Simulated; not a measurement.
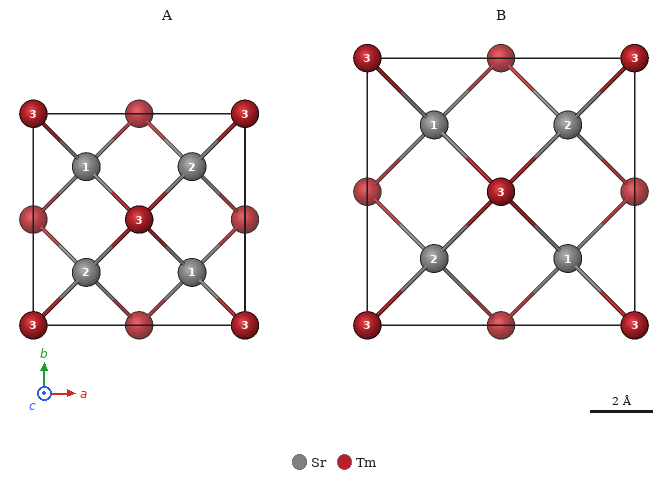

Two geometries of a crystal of Sr2Tm (a generated structure, set up in Fm-3m) (coarse preliminary run), drawn at one scale. One is the start of a relaxation, the other its converged end. The picture is a ball-and-stick view of the conventional cell (4 times the calculation's cell), seen along the c axis. Lengths and directions refer to the drawn axes.

Theory: DFT PBE, scalar-relativistic, plane waves, PAW; 4f electrons in the core of a trivalent norm-conserving potential. Set-up: plane-wave cutoff 690 eV; k-point mesh 4 × 4 × 4; occupations gaussian; smearing width 0.1 eV; no spin polarisation; cell and atoms relaxed; force threshold 0.04 eV/Å; at most 70 steps.

### Which of the two is the end point?

Structure B is the relaxed one. No atom moves by more than 0.005 Å relative to the cell. The drawn cell changes as follows: a = b = c 6.920 → 8.739 Å (+26.3 %); the volume changes by +101.4 %. Among the contacts that change: Sr1–Sr2 3.460 → 4.369 Å, Sr1–Tm3 2.996 → 3.784 Å. The space group stays Fm-3m (No. 225). After 7 accepted moves (9 points after the start) the energy has fallen by 1186 meV per atom. All forces vanish by symmetry, so only the cell relaxes. Pressure: 20.43 GPa at the start and −0.05 GPa at the end. The SCF was repeated twice at an unchanged geometry on a basis and grid sized afresh for the cell, which shifted the energy by 132 meV per atom at most. The run took 54 s on 1 thread of Intel(R) Xeon(R) Processor @ 2.50GHz (Skylake/Cascade Lake), on a shared host, peak memory 0.48 GiB.
